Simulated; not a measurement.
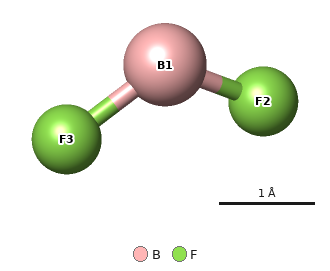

**Figure 1.** The structure as given in the input (ball-and-stick view, seen at a tilt; atoms are numbered from 1 in the order of the input). Bond lengths as drawn: B–F 1.31 Å.

# Geometry relaxation of BF2

System: BF2, multiplicity 2.
Method: B3LYP/def2-SVP, UKS.

Figures and captions count atoms from 1; the log counts them from 0 in places.

**What the program printed**
```
The last accepted step is kept in runs//last_step.txt (removed where the run ends without a failure and the disk answers)
Functional definition: B3LYP
  name "B3LYP"
  parameter a0 = 0.2
  parameter ax = 0.72
  parameter ac = 0.81
  exchange = (1 - a0 - ax)*slater_x + ax*b88_x + a0*exact_x
  correlation = (1 - ac)*vwn_rpa_c + ac*lyp_c
445 factors; integrals over basis functions are off by at most 6.1e-4 eV
mean field evaluation 1: about -6104.4376 eV, gradient 2.4e1 eV
mean field evaluation 2: about -6102.0371 eV, gradient 3.7e1 eV
mean field evaluation 4: about -6106.1165 eV, gradient 3.3e-1 eV
mean field evaluation 8: about -6106.1573 eV, gradient 4.1e-3 eV
mean field -6106.15732104 eV, -224.3971426461 hartree, gradient 4.3e-5 eV, S^2 0.751291; 0 other end points of the search recorded, 0 dependent functions left out
the calculation of the forces begins
reference -6106.15747699 eV, -224.3971483771 hartree; 12, 11 occupied and 30, 31 virtual orbitals, 445 factors
relax step   1: F+E_penalty+E_count = -6106.15732104 eV  Δ(F+E_penalty+E_count) = +0.000e0 eV  max|allowed force component| = 2.117e-1 eV/Å  Δτ_max = 0.0000 Å  (26 SCF iters, accepted)
these checks for a lower state are left out or cut short: starts, cluster_reference, orbital_swaps, neighbouring_geometries, increment
445 factors; integrals over basis functions are off by at most 6.2e-4 eV
mean field evaluation 16: about -6106.1182 eV, gradient 3.8e-1 eV
mean field -6106.15881729 eV, -224.3971976323 hartree, gradient 2.3e-5 eV, S^2 0.751296; 0 other end points of the search recorded, 0 dependent functions left out
the calculation of the forces begins
reference -6106.15897349 eV, -224.3972033727 hartree; 12, 11 occupied and 30, 31 virtual orbitals, 445 factors
relax step   2: F+E_penalty+E_count = -6106.15881729 eV  Δ(F+E_penalty+E_count) = -1.496e-3 eV  max|allowed force component| = 7.980e-2 eV/Å  Δτ_max = 0.0050 Å  (23 SCF iters, accepted)
these checks for a lower state are left out or cut short: starts, cluster_reference, orbital_swaps, neighbouring_geometries, increment
445 factors; integrals over basis functions are off by at most 6.2e-4 eV
mean field -6106.15915839 eV, -224.3972101676 hartree, gradient 1.7e-5 eV, S^2 0.751299; 0 other end points of the search recorded, 0 dependent functions left out
the calculation of the forces begins
reference -6106.15931483 eV, -224.3972159165 hartree; 12, 11 occupied and 30, 31 virtual orbitals, 445 factors
relax step   3: F+E_penalty+E_count = -6106.15915839 eV  Δ(F+E_penalty+E_count) = -3.411e-4 eV  max|allowed force component| = 6.086e-3 eV/Å  Δτ_max = 0.0038 Å  (23 SCF iters, accepted)
445 factors; integrals over basis functions are off by at most 6.2e-4 eV
mean field evaluation 32: about -6104.4453 eV, gradient 2.4e1 eV
```

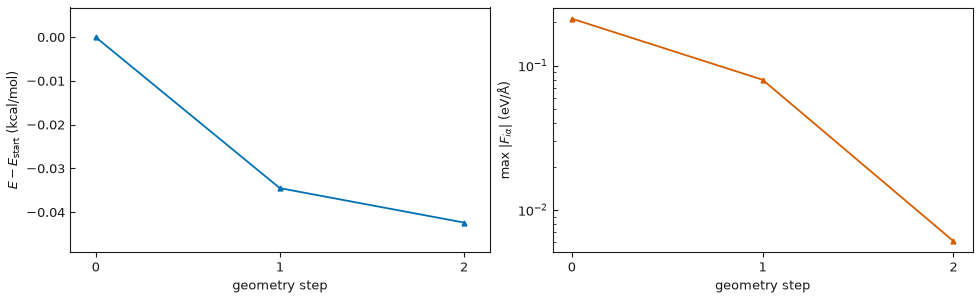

**Figure 2.** Progress of the relaxation, step by step (the first geometry is step 0 here and step 1 in the log). The largest moves after the best rigid fit, 0.009 Å, are those of F2 and F3. Largest moves by element: F 0.009 Å, B 0.005 Å. After 2 geometry steps the energy has fallen by 0.04 kcal/mol. Largest force component: 0.21 eV/Å at the start, 0.0061 eV/Å at the end. (Atoms are counted from 1 in the order of the input.)

```
mean field -6106.15915839 eV, -224.3972101676 hartree, gradient 1.7e-5 eV, S^2 0.751299; 1 other end points of the search recorded, 0 dependent functions left out
the calculation of the forces begins
reference -6106.15931483 eV, -224.3972159165 hartree; 12, 11 occupied and 30, 31 virtual orbitals, 445 factors
Total energy: -6106.15931483 eV, -224.3972159165 hartree
Atom 0 at     0.213746    -0.521727    -0.235739 Å, force     0.002446    -0.006086    -0.002730 eV/Å
Atom 1 at     1.457861    -0.869131    -0.021831 Å, force    -0.003577     0.002574     0.000303 eV/Å
Atom 2 at    -0.587107    -1.277242    -0.944330 Å, force     0.001130     0.003513     0.002426 eV/Å
Dipole moment:    -0.015810     0.039337     0.017644 e Å
```

**Trajectory as extended XYZ (Å, eV, eV/Å), 3 frames, from step=1 to step=3**
```
3
Properties=species:S:1:pos:R:3:forces:R:3 step=1 energy=-6106.15732
B     0.2120   -0.5174   -0.2338   -0.0089   0.0237   0.0109
F     1.4512   -0.8728   -0.0262    0.2117   0.0297   0.0882
F    -0.5787   -1.2779   -0.9419   -0.2028  -0.0534  -0.0990
3
Properties=species:S:1:pos:R:3:forces:R:3 step=2 energy=-6106.15882
B     0.2128   -0.5195   -0.2347    0.0050  -0.0115  -0.0051
F     1.4551   -0.8709   -0.0238    0.0748   0.0213   0.0375
F    -0.5834   -1.2777   -0.9434   -0.0798  -0.0097  -0.0324
3
Properties=species:S:1:pos:R:3:forces:R:3 step=3 energy=-6106.15916
B     0.2137   -0.5217   -0.2357    0.0024  -0.0061  -0.0027
F     1.4579   -0.8691   -0.0218   -0.0036   0.0026   0.0003
F    -0.5871   -1.2772   -0.9443    0.0011   0.0035   0.0024
```

The run was set up as follows.

**Input**
```yaml
crystal:
  periodic: [false, false, false]
  atoms:
    - symbol: B
      position_ang: [0.212000, -0.517400, -0.233800]
    - symbol: F
      position_ang: [1.451200, -0.872800, -0.026200]
    - symbol: F
      position_ang: [-0.578700, -1.277900, -0.941900]
basis:
  gaussian:
    orbitals: def2-SVP
magnetization:
  spin_polarized: true
  initial_magnetization: 1
hamiltonian:
  xc: {name: B3LYP}
relax: {}
```

Command:
```bash
dft run run.yaml --threads 1 --pin off --max-ram 3480MiB --events-out events.jsonl --progress --plain --runs-dir runs
```

**Key numbers**

```tsv
quantity	value
outcome	converged
total energy	−224.397216 hartree
basis functions	42
largest force	0.007 eV/Å
⟨S²⟩	0.751
SCF solution under orbital rotations	stable
dipole moment	0.22 D
hardware	1 thread of Arm Neoverse V2, 112 GiB of memory available, shared host
wall time	3.9 s
peak memory	0.098 GiB
```
